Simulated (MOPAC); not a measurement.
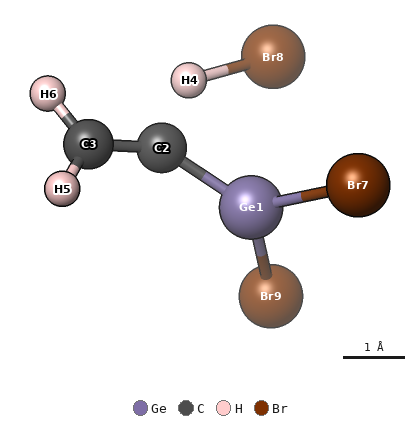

Fig. 1: The starting structure (ball-and-stick view, seen at a tilt; atoms are numbered from 1 in the order of the input). Sticks mark near contacts. Bond lengths as drawn: Br–Ge 2.22 to 2.23 Å, Br–H 1.69 Å, C–C 1.32 Å, C–Ge 1.77 Å and C–H 1.08 to 1.09 Å.

## Saddle-point search of C₂H₃Br₃Ge

The run: saddle-point search of C₂H₃Br₃Ge (Ge(vinyl)Br3). Method and program: PM6, closed shell (MOPAC 23.2.5).

The geometry was optimised with PM6.

**The program's output**
```
MOPAC v23.2.5
PM6 CALCULATION RESULTS

 *  PM6        - The PM6 Hamiltonian to be used
 *  TS         - USE EF ROUTINE FOR TS SEARCH
 *  THREADS=1  - MULTI-THREADING NOT USED
 *  CYCLES=    - DO A MAXIMUM OF 150 STEPS
 *  GNORM      - EXIT WHEN GRADIENT NORM DROPS BELOW 0.100
 *  AUX        - OUTPUT AUXILIARY INFORMATION
gnorm=0.1 cycles=150 ts pm6 aux(precision=9) threads=1

   ATOM   CHEMICAL          X               Y               Z
  NUMBER   SYMBOL      (ANGSTROMS)     (ANGSTROMS)     (ANGSTROMS)

     1      Ge          0.30999700  *  -1.08109200  *  -1.40596300  *
     2       C         -0.06388300  *  -0.45723500  *   0.20404200  *
     3       C          0.07764300  *  -0.70193700  *   1.49641900  *
     4       H         -0.78990400  *   0.78642500  *  -0.23527900  *
     5       H          0.57945600  *  -1.55801500  *   1.93453300  *
     6       H         -0.32795600  *  -0.02380700  *   2.24269100  *
     7      Br          2.10689800  *  -0.43859000  *  -2.53906600  *
     8      Br         -1.19783900  *   1.53065600  *  -1.70040000  *
     9      Br         -1.15741200  *  -2.30462500  *  -2.55482400  *

          CARTESIAN COORDINATES

    NO.       ATOM           X           Y           Z

     1        Ge          0.3100     -1.0811     -1.4060
     2         C         -0.0639     -0.4572      0.2040
     3         C          0.0776     -0.7019      1.4964
     4         H         -0.7899      0.7864     -0.2353
     5         H          0.5795     -1.5580      1.9345
     6         H         -0.3280     -0.0238      2.2427
     7        Br          2.1069     -0.4386     -2.5391
     8        Br         -1.1978      1.5307     -1.7004
     9        Br         -1.1574     -2.3046     -2.5548

           Empirical Formula: C2 H3 Ge Br3  =     9 atoms

      MOLECULAR POINT GROUP   :   Cs

      RHF CALCULATION, NO. OF DOUBLY OCCUPIED LEVELS = 18

          Transition state refinement using EF

          HESSIAN CALCULATED NUMERICALLY

 CYCLE:     1 TIME:   0.227 TIME LEFT:  2.00D  GRAD.:    18.211 HEAT:  29.13842
 CYCLE:     2 TIME:   0.016 TIME LEFT:  2.00D  GRAD.:     6.106 HEAT:  29.27199
 CYCLE:     3 TIME:   0.008 TIME LEFT:  2.00D  GRAD.:     5.256 HEAT:  29.23942
 CYCLE:     4 TIME:   0.016 TIME LEFT:  2.00D  GRAD.:     2.904 HEAT:  29.23431
 CYCLE:     5 TIME:   0.008 TIME LEFT:  2.00D  GRAD.:     0.601 HEAT:  29.23399
 CYCLE:     6 TIME:   0.008 TIME LEFT:  2.00D  GRAD.:     0.054 HEAT:  29.23392

     GRADIENT =  0.05371 IS LESS THAN CUTOFF =  0.10000

 -------------------------------------------------------------------------------
 gnorm=0.1 cycles=150 ts pm6 aux(precision=9) threads=1

     GEOMETRY OPTIMISED USING EIGENVECTOR FOLLOWING (TS).
     SCF FIELD WAS ACHIEVED

                              PM6 CALCULATION

          FINAL HEAT OF FORMATION =         29.23392 KCAL/MOL =     122.31471 KJ/MOL

          COSMO AREA              =        182.24 SQUARE ANGSTROMS
          COSMO VOLUME            =        185.09 CUBIC ANGSTROMS

          GRADIENT NORM           =          0.05371          =       0.01790 PER ATOM
          IONIZATION POTENTIAL    =          8.732187 EV
          HOMO LUMO ENERGIES (EV) =         -8.732 -2.438
          NO. OF FILLED LEVELS    =         18
          MOLECULAR WEIGHT        =        339.3477         POINT GROUP:  Cs

          MOLECULAR DIMENSIONS (Angstroms)

            Atom       Atom       Distance
           Br     7    H     6     5.37761
           Br     8    H     5     4.62400
           Br     9   Br     7     3.47143

          SCF CALCULATIONS        =         34

          WALL-CLOCK TIME         =      0.297 SECONDS
          COMPUTATION TIME        =      0.299 SECONDS

   ATOM   CHEMICAL          X               Y               Z
  NUMBER   SYMBOL      (ANGSTROMS)     (ANGSTROMS)     (ANGSTROMS)

     1      Ge          0.32186294  *  -1.11193841  *  -1.41264700  *
     2       C         -0.06699142  *  -0.44639372  *   0.16645469  *
     3       C          0.05445822  *  -0.66765208  *   1.46502266  *
     4       H         -0.78221071  *   0.80187396  *  -0.25806049  *
     5       H          0.54543497  *  -1.52635824  *   1.90922065  *
     6       H         -0.34537409  *   0.02292529  *   2.20434950  *
     7      Br          2.12276112  *  -0.46890715  *  -2.54803106  *
     8      Br         -1.23302475  *   1.59678021  *  -1.64211519  *
     9      Br         -1.13429194  *  -2.33906619  *  -2.56131977  *

                             CARTESIAN COORDINATES

   1   Ge        0.321862939    -1.111938415    -1.412647003
   2    C       -0.066991419    -0.446393720     0.166454693
   3    C        0.054458215    -0.667652081     1.465022663
   4    H       -0.782210708     0.801873956    -0.258060487
   5    H        0.545434968    -1.526358240     1.909220650
   6    H       -0.345374085     0.022925290     2.204349501
   7   Br        2.122761120    -0.468907154    -2.548031055
   8   Br       -1.233024752     1.596780214    -1.642115186
   9   Br       -1.134291941    -2.339066186    -2.561319773

           Empirical Formula: C2 H3 Ge Br3  =     9 atoms

      MOLECULAR POINT GROUP   :   Cs

                  EIGENVALUES
 -28.15171 -27.94010 -27.60866 -26.77726 -22.09974 -18.38356 -16.14789 -14.97605
 -13.95582 -13.12139 -12.53584 -11.72087 -11.56585 -11.52087 -11.26127 -10.05947
  -9.96160  -8.73219  -2.43831  -2.02415  -1.81407   0.60418   1.25449   3.03709
   5.27405   5.35260   5.58844 111.09600 111.27296 111.51025 112.62409 112.67606
 112.74447 113.03992 113.76249 113.90579 114.00077 117.05273 117.08599 117.17131
 117.46773 117.70537

              NET ATOMIC CHARGES AND DIPOLE CONTRIBUTIONS

  ATOM NO.   TYPE          CHARGE      No. of ELECS.   s-Pop       p-Pop       d-Pop
    1         Ge           0.899044        3.1010     1.18408     1.91688
    2          C          -0.550392        4.5504     1.20194     3.34845
    3          C          -0.131668        4.1317     1.11606     3.01561
    4          H           0.346619        0.6534     0.65338
    5          H           0.130391        0.8696     0.86961
    6          H           0.151308        0.8487     0.84869
    7         Br          -0.163653        7.1637     1.97576     5.18304     0.00485
    8         Br          -0.517988        7.5180     1.99200     5.52237     0.00361
    9         Br          -0.163662        7.1637     1.97576     5.18306     0.00485
 DIPOLE           X         Y         Z       TOTAL
 POINT-CHG.     2.612    -4.569     3.003     6.059
 HYBRID         0.043    -0.070    -0.783     0.787
 SUM            2.655    -4.639     2.220     5.788

          ATOMIC ORBITAL ELECTRON POPULATIONS

     Atom    s        px        py        pz      x^2-y^2     xz        z^2       yz        xy
    1 Ge   1.18408   0.61568   0.55434   0.74686
    2  C   1.20194   1.11596   1.20543   1.02707
    3  C   1.11606   0.94598   1.05785   1.01178
    4  H   0.65338
    5  H   0.86961
    6  H   0.84869
    7 Br   1.97576   1.50140   1.88490   1.79674   0.00106   0.00184   0.00054   0.00037   0.00104
    8 Br   1.99200   1.96547   1.89994   1.65697   0.00041   0.00046   0.00068   0.00133   0.00074
    9 Br   1.97576   1.67123   1.71912   1.79270   0.00062   0.00124   0.00054   0.00100   0.00146

 *                    *
 * JOB ENDED NORMALLY *
 *                    *

 TOTAL JOB TIME:             0.30 SECONDS

 == MOPAC DONE ==
```

**Trajectory as extended XYZ (Å, eV, eV/Å), 6 frames, from step=0 to step=5**
```
9
Properties=species:S:1:pos:R:3:forces:R:3 step=0 energy=1.26356
Ge    0.3100   -1.0811   -1.4060   -0.1878   0.1606  -0.0261
C    -0.0639   -0.4572    0.2040   -0.2401   0.4228  -0.1394
C     0.0776   -0.7019    1.4964   -0.0162  -0.0156  -0.0505
H    -0.7899    0.7864   -0.2353    0.2308  -0.3873   0.2248
H     0.5795   -1.5580    1.9345   -0.0054   0.0161  -0.0706
H    -0.3280   -0.0238    2.2427    0.0011   0.0180   0.0492
Br    2.1069   -0.4386   -2.5391    0.0992  -0.0281  -0.0327
Br   -1.1978    1.5307   -1.7004    0.0767  -0.1343   0.0285
Br   -1.1574   -2.3046   -2.5538    0.0416  -0.0521   0.0169
9
Properties=species:S:1:pos:R:3:forces:R:3 step=1 energy=1.26935
Ge    0.3189   -1.1005   -1.4077    0.0025  -0.0020  -0.0161
C    -0.0654   -0.4508    0.1786   -0.0345   0.0658  -0.1683
C     0.0568   -0.6856    1.4742    0.0069  -0.0206   0.1593
H    -0.7887    0.8095   -0.2615    0.0318  -0.0508   0.0668
H     0.5482   -1.5486    1.9103   -0.0010   0.0073  -0.0106
H    -0.3432   -0.0042    2.2216   -0.0018   0.0064  -0.0032
Br    2.1162   -0.4515   -2.5480    0.0105  -0.0110  -0.0024
Br   -1.2143    1.5676   -1.6662   -0.0154   0.0257  -0.0132
Br   -1.1450   -2.3249   -2.5520    0.0009  -0.0208  -0.0122
9
Properties=species:S:1:pos:R:3:forces:R:3 step=2 energy=1.26794
Ge    0.3253   -1.1162   -1.4121   -0.0025   0.0035   0.0125
C    -0.0643   -0.4479    0.1656    0.0055  -0.0222   0.1458
C     0.0477   -0.6643    1.4664   -0.0070   0.0222  -0.1579
H    -0.7755    0.8003   -0.2557   -0.0135   0.0209  -0.0462
H     0.5337   -1.5226    1.9166   -0.0002  -0.0001   0.0036
H    -0.3556    0.0314    2.1994    0.0050  -0.0084  -0.0005
Br    2.1209   -0.4701   -2.5530    0.0038   0.0016   0.0038
Br   -1.2342    1.6021   -1.6375    0.0107  -0.0177   0.0340
Br   -1.1313   -2.3411   -2.5622   -0.0019   0.0002   0.0050
9
Properties=species:S:1:pos:R:3:forces:R:3 step=3 energy=1.26772
Ge    0.3214   -1.1122   -1.4128   -0.0006   0.0002   0.0019
C    -0.0674   -0.4459    0.1661   -0.0036   0.0099  -0.0894
C     0.0550   -0.6670    1.4644    0.0053  -0.0104   0.0870
H    -0.7821    0.8027   -0.2578   -0.0008  -0.0001  -0.0003
H     0.5459   -1.5255    1.9086    0.0021  -0.0036   0.0016
H    -0.3440    0.0241    2.2036   -0.0005   0.0000   0.0024
Br    2.1228   -0.4694   -2.5476    0.0001   0.0006  -0.0006
Br   -1.2333    1.5975   -1.6413   -0.0016   0.0025  -0.0032
Br   -1.1339   -2.3398   -2.5620   -0.0004   0.0009   0.0006
9
Properties=species:S:1:pos:R:3:forces:R:3 step=4 energy=1.26771
Ge    0.3216   -1.1118   -1.4125    0.0007  -0.0006  -0.0003
C    -0.0669   -0.4466    0.1668    0.0000   0.0000   0.0173
C     0.0552   -0.6678    1.4653   -0.0001   0.0009  -0.0192
H    -0.7827    0.8019   -0.2583    0.0004  -0.0005   0.0000
H     0.5468   -1.5265    1.9090   -0.0007   0.0006   0.0007
H    -0.3442    0.0225    2.2050   -0.0007   0.0009  -0.0004
Br    2.1228   -0.4687   -2.5475   -0.0001  -0.0002  -0.0003
Br   -1.2329    1.5960   -1.6428    0.0001  -0.0007   0.0020
Br   -1.1347   -2.3385   -2.5615    0.0003  -0.0003   0.0002
9
Properties=species:S:1:pos:R:3:forces:R:3 step=5 energy=1.26770
Ge    0.3219   -1.1119   -1.4126    0.0000   0.0001   0.0002
C    -0.0670   -0.4464    0.1665   -0.0003   0.0006  -0.0016
C     0.0545   -0.6677    1.4650    0.0004  -0.0006   0.0012
H    -0.7822    0.8019   -0.2581    0.0001  -0.0002  -0.0003
H     0.5454   -1.5264    1.9092    0.0000   0.0000   0.0001
H    -0.3454    0.0229    2.2043   -0.0002   0.0001   0.0001
Br    2.1228   -0.4689   -2.5480    0.0000   0.0001  -0.0001
Br   -1.2330    1.5968   -1.6421   -0.0001  -0.0001   0.0002
Br   -1.1343   -2.3391   -2.5613    0.0001  -0.0001   0.0003
```

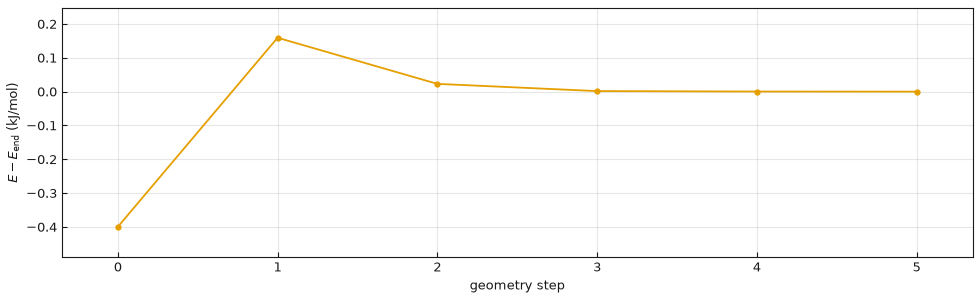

Fig. 2: Progress of the saddle-point search, step by step (steps are counted from 0).

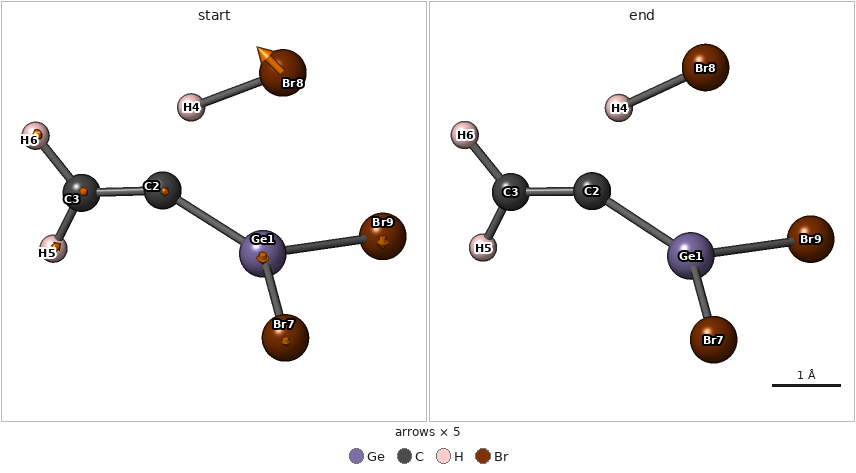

Fig. 3: Before (left) and after (right) the saddle-point search, at one scale (ball-and-stick view, seen at a tilt). The orange arrows give the displacements, magnified 5 times. The largest move after the best rigid fit is that of Br8, 0.11 Å. Largest moves by element: Br 0.11 Å, Ge 0.04 Å, H 0.03 Å, C 0.03 Å. Among the contacts that change: H4–Br8 1.693 → 1.659 Å, Ge1–C2 1.767 → 1.757 Å, Ge1–Br9 2.229 → 2.224 Å, Ge1–Br7 2.219 → 2.224 Å. After 5 geometry steps the energy has risen by 0.40 kJ/mol. The largest force component goes from 0.42 to 0.0016 eV/Å. (Atoms are counted from 1 in the order of the input.)

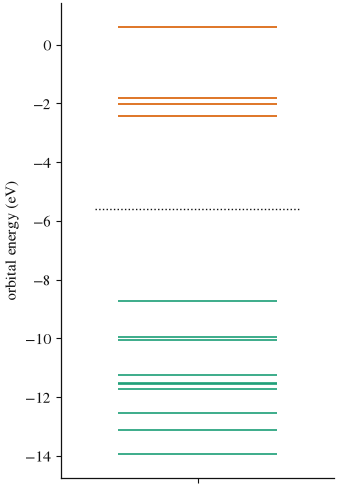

Fig. 4: Orbital energies near the frontier; the dotted line parts filled from empty levels, and levels within 0.02 eV of each other stand side by side. Highest filled −8.73 eV, lowest empty −2.44 eV, 6.29 eV apart.

This output came from the following input.

**The input (c2h3br3ge.mop)**
```
gnorm=0.1 cycles=150 ts pm6 aux(precision=9) threads=1


Ge     0.309997 +1    -1.081092 +1    -1.405963 +1
C     -0.063883 +1    -0.457235 +1     0.204042 +1
C      0.077643 +1    -0.701937 +1     1.496419 +1
H     -0.789904 +1     0.786425 +1    -0.235279 +1
H      0.579456 +1    -1.558015 +1     1.934533 +1
H     -0.327956 +1    -0.023807 +1     2.242691 +1
Br     2.106898 +1    -0.438590 +1    -2.539066 +1
Br    -1.197839 +1     1.530656 +1    -1.700400 +1
Br    -1.157412 +1    -2.304625 +1    -2.554824 +1
```

Launched with:
```bash
mopac c2h3br3ge.mop
```

**Summary**

```tsv
quantity	value
outcome	converged
heat of formation	29.23 kcal/mol
basis functions	42
largest force	0.002 eV/Å
HOMO	−8.73 eV
LUMO	−2.44 eV
dipole moment	5.79 D
hardware	1 thread of Arm Neoverse N1, 98 GiB of memory available, shared host
peak memory	0.077 GiB
```

**Notes**

MOPAC's energies along a path are heats of formation.
